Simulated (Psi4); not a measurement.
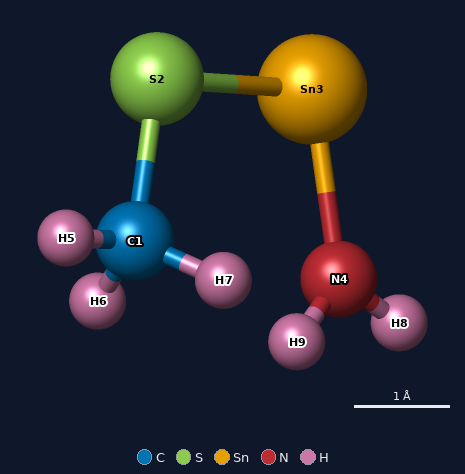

**Figure 1.** The input geometry (ball-and-stick view, seen at a tilt; atoms are numbered from 1 in the order of the input). Sticks mark near contacts.

**Single-point calculation, with input and output: CH5NSSn**

- system: CH5NSSn
- method: B3LYP/def2-TZVPP, RKS, dispersion D4, core potentials def2 (Psi4 1.11)

The geometry was optimised with PBE0/def2-TZVP.

**Input file (ch5nssn.dat)**
```
memory 5500 MB

molecule molecule1 {
  0 1
  C
  S 1 R2
  Sn 2 R3 1 A3
  N 3 R4 2 A4 1 D4
  H 1 R5 2 A5 3 D5
  H 1 R6 5 A6 2 D6
  H 1 R7 5 A7 6 D7
  H 4 R8 3 A8 2 D8
  H 4 R9 8 A9 3 D9

  R2 = 1.811946
  R3 = 2.435576
  A3 = 106.23238
  R4 = 2.016255
  A4 = 96.86723
  D4 = 0.07062
  R5 = 1.090059
  A5 = 107.36686
  D5 = 179.92372
  R6 = 1.090541
  A6 = 108.47896
  D6 = -120.33514
  R7 = 1.090548
  A7 = 108.49168
  D7 = -119.33659
  R8 = 1.00802
  A8 = 121.6613
  D8 = 179.83793
  R9 = 1.00777
  A9 = 111.29516
  D9 = -179.95454
  units angstrom
  symmetry c1
}

set basis def2-TZVPP
set reference rks
set scf_type df
set dft_radial_points 99
set dft_spherical_points 590

e, wfn = energy("b3lyp-d4", return_wfn=True)
print_variables()
```

Run as:
```bash
psi4 -n 2 ch5nssn.dat ch5nssn.out
```

**The program's output**
```
Psi4 1.11 release

   => Loading Basis Set <=

    Name: DEF2-TZVPP
    Role: ORBITAL
    Keyword: BASIS

    !!!  WARNING: ECP capability is in beta. Please check occupations closely.  !!!

   => B3LYP-D4(BJ,EEQ)ATM: Empirical Dispersion <=

        a1 =       0.408680
        a2 =       4.538071
       alp =      16.000000
        s6 =       1.000000
        s8 =       2.029294
        s9 =       1.000000
        ga =       3.000000
        gc =       2.000000
        wf =       6.000000

         ---------------------------------------------------------
                                   SCF
                              RKS Reference
                        2 Threads,   5245 MiB Core
         ---------------------------------------------------------

  ==> Geometry <==

    Molecular point group: c1
    Full point group: C1

    Geometry (in Angstrom), charge = 0, multiplicity = 1:

       Center              X                  Y                   Z               Mass
    ------------   -----------------  -----------------  -----------------  -----------------
         C           -0.000219905705     1.809296888421    -1.994825348913    12.000000000000
         S           -0.000219905705     1.809296888421    -0.182879348913    31.972071174400
         SN          -0.000219905705    -0.529186978600     0.497946367008   119.902201630000
         N            0.002247403179    -1.320225602750    -1.356652250621    14.003074004430
         H           -0.001604984040     2.849662593630    -2.320195760082     1.007825032230
         H            0.893126973906     1.324662470647    -2.390224522506     1.007825032230
         H           -0.892275060973     1.322106750715    -2.390019364540     1.007825032230
         H            0.005195388354    -2.317008290450    -1.506718580240     1.007825032230
         H            0.000088562993    -0.818528531302    -2.230663555359     1.007825032230

  Running in c1 symmetry.

  Rotational constants: A =      0.17968  B =      0.06542  C =      0.04840 [cm^-1]
  Rotational constants: A =   5386.65704  B =   1961.20085  C =   1451.00270 [MHz]
  Nuclear repulsion =  246.473877199192543

  Charge       = 0
  Multiplicity = 1
  Electrons    = 56
  Nalpha       = 28
  Nbeta        = 28

  ==> Algorithm <==

  SCF Algorithm Type is DF.
  DIIS enabled.
  MOM disabled.
  Fractional occupation disabled.
  Guess Type is SAD.
  Energy threshold   = 1.00e-06
  Density threshold  = 1.00e-06
  Integral threshold = 1.00e-12

  ==> Primary Basis <==

  Basis Set: DEF2-TZVPP
    Blend: DEF2-TZVPP
    Number of shells: 82
    Number of basis functions: 224
    Number of Cartesian functions: 254
    Spherical Harmonics?: true
    Max angular momentum: 3

  Core potential: DEF2-TZVPP
    Number of shells: 4
    Number of ECP primitives: 18
    Number of ECP core electrons: 28
    Max angular momentum: 3

  ==> DFT Potential <==

   => LibXC <=

    Version 7.1.2

   => Composite Functional: B3LYP-D4BJEEQATM <=

    B3LYP-d4bjeeqatm Hyb-GGA Exchange-Correlation Functional

    Deriv               =              1
    GGA                 =           TRUE
    Meta                =          FALSE

    Exchange Hybrid     =           TRUE
    MP2 Hybrid          =          FALSE

   => Exchange Functionals <=

    0.0800   Slater exchange
    0.7200         Becke 88

   => Exact (HF) Exchange <=

    0.2000               HF

   => Correlation Functionals <=

    0.1900   Vosko, Wilk & Nusair (VWN5_RPA)
    0.8100   Lee, Yang & Parr

   => LibXC Density Thresholds  <==

    XC_HYB_GGA_XC_B3LYP:  1.00E-15

   => Molecular Quadrature <=

    Radial Scheme          =       TREUTLER
    Pruning Scheme         =           NONE
    Nuclear Scheme         =       TREUTLER

    Blocking Scheme        =         OCTREE
    BS radius alpha        =              1
    Pruning alpha          =              1
    Radial Points          =             99
    Spherical Points       =            590
    Total Points           =         496760
    Total Blocks           =           3557
    Max Points             =            256
    Max Functions          =            213
    Weights Tolerance      =       1.00E-15

   => Loading Basis Set <=

    Name: (DEF2-TZVPP AUX)
    Role: JKFIT
    Keyword: DF_BASIS_SCF

  ==> Integral Setup <==

  DFHelper Memory: AOs need 0.224 GiB; user supplied 1.601 GiB.
  SCF_SUBTYPE=INCORE selected. In-core MEM_DF algorithm will be used.
  Using in-core AOs.

  ==> MemDFJK: Density-Fitted J/K Matrices <==

    J tasked:                   Yes
    K tasked:                   Yes
    wK tasked:                   No
    Memory [MiB]:              1639
    Algorithm:                 Core
    Schwarz Cutoff:           1E-12
    Mask sparsity (%):       5.4169
    Fitting Condition:        1E-10

   => Auxiliary Basis Set <=

  Basis Set: (DEF2-TZVPP AUX)
    Blend: DEF2-UNIVERSAL-JKFIT
    Number of shells: 164
    Number of basis functions: 588
    Number of Cartesian functions: 746
    Spherical Harmonics?: true
    Max angular momentum: 5

  Cached 100.0% of DFT collocation blocks in 2.241 [GiB].

  Minimum eigenvalue in the overlap matrix is 5.1594949506E-04.
  Reciprocal condition number of the overlap matrix is 6.8093618119E-05.
    Using symmetric orthogonalization.

  ==> Pre-Iterations <==

  SCF Guess: Superposition of Atomic Densities via on-the-fly atomic UHF (no occupation information).

 WARNING: Atomic UHF is not converging! Try casting from a smaller basis or call Rob at CCMST.
   -------------------------
    Irrep   Nso     Nmo
   -------------------------
     A        224     224
   -------------------------
    Total     224     224
   -------------------------

  ==> Iterations <==

                           Total Energy        Delta E     RMS |[F,P]|

   @DF-RKS iter SAD:  -706.98087037241066   -7.06981e+02   0.00000e+00
   @DF-RKS iter   1:  -707.83928832958679   -8.58418e-01   5.88253e-03 DIIS/ADIIS
   @DF-RKS iter   2:  -705.56871112404338    2.27058e+00   9.50529e-03 DIIS/ADIIS
   @DF-RKS iter   3:  -708.39814951388519   -2.82944e+00   2.62493e-03 DIIS/ADIIS
   @DF-RKS iter   4:  -708.56753048919848   -1.69381e-01   6.61686e-04 DIIS/ADIIS
   @DF-RKS iter   5:  -708.57392844703872   -6.39796e-03   3.35738e-04 DIIS/ADIIS
   @DF-RKS iter   6:  -708.57660667231062   -2.67823e-03   1.10758e-04 DIIS/ADIIS
   @DF-RKS iter   7:  -708.57691585756459   -3.09185e-04   3.50520e-05 DIIS
   @DF-RKS iter   8:  -708.57694343086541   -2.75733e-05   7.90778e-06 DIIS
   @DF-RKS iter   9:  -708.57694514804462   -1.71718e-06   3.11609e-06 DIIS
   @DF-RKS iter  10:  -708.57694536920701   -2.21162e-07   9.29014e-07 DIIS
  Energy and wave function converged.

  ==> Post-Iterations <==

   Electrons on quadrature grid:
      Ntotal   =   55.9999885043 ; deviation = -1.150e-05

    Orbital Energies [Eh]
    ---------------------

    Doubly Occupied:

       1A    -88.830305     2A    -14.297323     3A    -10.195455
       4A     -7.907935     5A     -5.870563     6A     -5.866210
       7A     -5.864192     8A     -5.087171     9A     -3.431543
      10A     -3.426534    11A     -3.422639    12A     -1.015273
      13A     -1.011322    14A     -1.011188    15A     -1.007862
      16A     -1.003962    17A     -0.825599    18A     -0.762916
      19A     -0.622097    20A     -0.486482    21A     -0.473210
      22A     -0.429885    23A     -0.421358    24A     -0.371948
      25A     -0.297728    26A     -0.270567    27A     -0.240562
      28A     -0.235186

    Virtual:

      29A     -0.069598    30A     -0.020705    31A      0.003112
      32A      0.050478    33A      0.062420    34A      0.084369
      35A      0.096014    36A      0.096699    37A      0.109572
      38A      0.115263    39A      0.130633    40A      0.140844
      41A      0.185765    42A      0.201817    43A      0.201914
      44A      0.217936    45A      0.227623    46A      0.237000
      47A      0.248312    48A      0.278131    49A      0.310197
      50A      0.320725    51A      0.347434    52A      0.380000
      53A      0.381868    54A      0.397105    55A      0.408204
      56A      0.421045    57A      0.442225    58A      0.447815
      59A      0.468445    60A      0.475412    61A      0.480038
      62A      0.500429    63A      0.519004    64A      0.531238
      65A      0.543230    66A      0.625770    67A      0.662729
      68A      0.666071    69A      0.702566    70A      0.703207
      71A      0.705534    72A      0.726508    73A      0.741866
      74A      0.758359    75A      0.767133    76A      0.829931
      77A      0.856228    78A      0.866304    79A      0.893747
      80A      0.943837    81A      0.948456    82A      0.957210
      83A      0.966607    84A      0.990724    85A      1.001966
      86A      1.031147    87A      1.058300    88A      1.059082
      89A      1.064682    90A      1.104895    91A      1.109192
      92A      1.151308    93A      1.152292    94A      1.176394
      95A      1.202619    96A      1.210462    97A      1.252483
      98A      1.298650    99A      1.332304   100A      1.380373
     101A      1.419031   102A      1.419909   103A      1.424193
     104A      1.424261   105A      1.507766   106A      1.508820
     107A      1.535315   108A      1.555210   109A      1.580257
     110A      1.587727   111A      1.609719   112A      1.633385
     113A      1.665482   114A      1.681135   115A      1.692930
     116A      1.802078   117A      1.832983   118A      1.836313
     119A      1.864913   120A      1.872153   121A      1.879127
     122A      1.932810   123A      2.104215   124A      2.128101
     125A      2.133812   126A      2.232124   127A      2.247263
     128A      2.278413   129A      2.316458   130A      2.321345
     131A      2.349037   132A      2.383661   133A      2.424391
     134A      2.424984   135A      2.474645   136A      2.529084
     137A      2.544272   138A      2.552934   139A      2.571023
     140A      2.632968   141A      2.733424   142A      2.796488
     143A      2.886010   144A      2.901557   145A      2.904492
     146A      2.987297   147A      2.990983   148A      3.053426
     149A      3.066410   150A      3.071754   151A      3.104633
     152A      3.149296   153A      3.241067   154A      3.285269
     155A      3.310090   156A      3.361504   157A      3.405670
     158A      3.427130   159A      3.427323   160A      3.466601
     161A      3.504269   162A      3.529934   163A      3.564199
     164A      3.629085   165A      3.635537   166A      3.658020
     167A      3.767892   168A      3.814188   169A      3.815975
     170A      3.851567   171A      3.881122   172A      3.923192
     173A      3.939837   174A      3.979087   175A      3.991743
     176A      4.035698   177A      4.127130   178A      4.138910
     179A      4.174077   180A      4.213769   181A      4.231311
     182A      4.352834   183A      4.421253   184A      4.491832
     185A      4.533702   186A      4.550949   187A      4.551774
     188A      4.580956   189A      4.678959   190A      4.708986
     191A      4.951718   192A      5.062223   193A      5.063788
     194A      5.108156   195A      5.119933   196A      5.162094
     197A      5.300673   198A      5.314958   199A      5.404560
     200A      5.497755   201A      5.564078   202A      5.569733
     203A      5.597097   204A      5.666851   205A      5.708870
     206A      6.006242   207A      6.443006   208A      6.498929
     209A      6.781604   210A      6.795081   211A      6.796451
     212A      6.893728   213A      7.062555   214A      8.900214
     215A      9.100218   216A      9.326595   217A     19.196238
     218A     23.336635   219A     32.302971   220A     36.229253
     221A     36.746063   222A     36.924298   223A     37.096498
     224A    112.844493

    Final Occupation by Irrep:
              A
    DOCC [    28 ]
    NA   [    28 ]
    NB   [    28 ]

  @DF-RKS Final Energy:  -708.57694536920701

   => Energetics <=

    Nuclear Repulsion Energy =            246.4738771991925432
    One-Electron Energy =               -1547.3182016487330657
    Two-Electron Energy =                 639.2498236479585785
    DFT Exchange-Correlation Energy =     -46.9681535227228082
    Empirical Dispersion Energy =          -0.0142910449021101
    VV10 Nonlocal Energy =                  0.0000000000000000
    Total Energy =                       -708.5769453692070101

Computation Completed

Properties will be evaluated at   0.000000,   0.000000,   0.000000 [a0]

Properties computed using the SCF density matrix

 Multipole Moments:

 ------------------------------------------------------------------------------------
     Multipole            Electronic (a.u.)      Nuclear  (a.u.)        Total (a.u.)
 ------------------------------------------------------------------------------------

 L = 1.  Multiply by 2.5417464519 to convert [e a0] to [Debye]
 Dipole X            :         -0.0201358            0.0200062           -0.0001295
 Dipole Y            :        -40.8814478           40.2166483           -0.6647994
 Dipole Z            :         45.3171732          -45.8723253           -0.5551521
 Magnitude           :                                                    0.8661132

 ------------------------------------------------------------------------------------

	total time  =         21 seconds =       0.35 minutes

  Variable Map:
  ----------------------------------------------------------------------------
  "B3LYP-D4(BJ,EEQ)ATM DISPERSION CORRECTION ENERGY" =>      -0.014291044902
  "CURRENT ENERGY"                                   =>    -708.576945369207
  "CURRENT REFERENCE ENERGY"                         =>    -708.576945369207
  "DD SOLVATION ENERGY"                              =>       0.000000000000
  "DFT FUNCTIONAL TOTAL ENERGY"                      =>    -708.562654324305
  "DFT TOTAL ENERGY"                                 =>    -708.576945369207
  "DFT VV10 ENERGY"                                  =>       0.000000000000
  "DFT XC ENERGY"                                    =>     -46.968153522723
  "DISPERSION CORRECTION ENERGY"                     =>      -0.014291044902
  "GRID ELECTRONS ALPHA"                             =>      27.999994252172
  "GRID ELECTRONS BETA"                              =>      27.999994252172
  "GRID ELECTRONS TOTAL"                             =>      55.999988504345
  "NUCLEAR REPULSION ENERGY"                         =>     246.473877199193
  "ONE-ELECTRON ENERGY"                              =>   -1547.318201648733
  "PCM POLARIZATION ENERGY"                          =>       0.000000000000
  "PE ENERGY"                                        =>       0.000000000000
  "SCF ITERATION ENERGY"                             =>    -708.576945369207
  "SCF ITERATIONS"                                   =>      10.000000000000
  "SCF TOTAL ENERGY"                                 =>    -708.576945369207
  "TWO-ELECTRON ENERGY"                              =>     639.249823647959
  "XC GRID RADIAL POINTS"                            =>      99.000000000000
  "XC GRID SPHERICAL POINTS"                         =>     590.000000000000
  "XC GRID TOTAL POINTS"                             =>  496760.000000000000

  Array Variable Map:
  ----------------------------------------------------------------------------
  "CURRENT DIPOLE"                                   =>      -0.000129544193 ... -0.555152102963 1 by 3
  "SCF DIPOLE"                                       =>      -0.000129544193 ... -0.555152102963 1 by 3
  "SCF TOTAL ENERGIES"                               =>    -706.980870372411 ... -708.576945369207 1 by 11

    Psi4 run time: 0:00:21.14
```

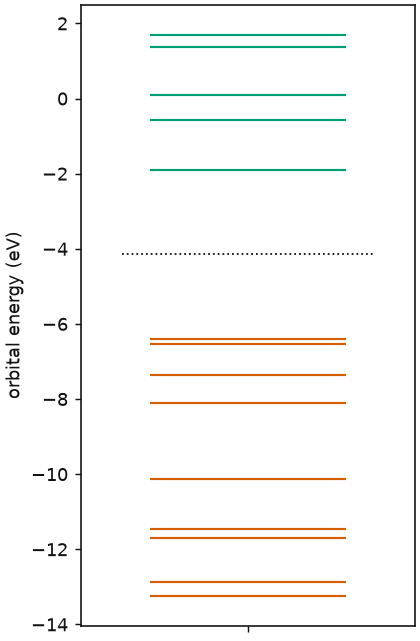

**Figure 2.** Orbital energies near the frontier; the dotted line parts filled from empty levels, and levels within 0.02 eV of each other stand side by side. Highest filled −6.40 eV, lowest empty −1.89 eV, 4.51 eV apart.

**Results in brief**

- outcome: converged
- total energy: −708.576945 hartree
- dispersion energy: −0.014291 hartree
- basis functions: 224
- HOMO: −6.40 eV
- LUMO: −1.89 eV
- dipole moment: 2.20 D
- hardware: 2 threads of Intel Xeon (Granite Rapids), 64 GiB of memory available, shared host
- wall time: 23 s (CPU time 65 s)
- peak memory: 2.8 GiB
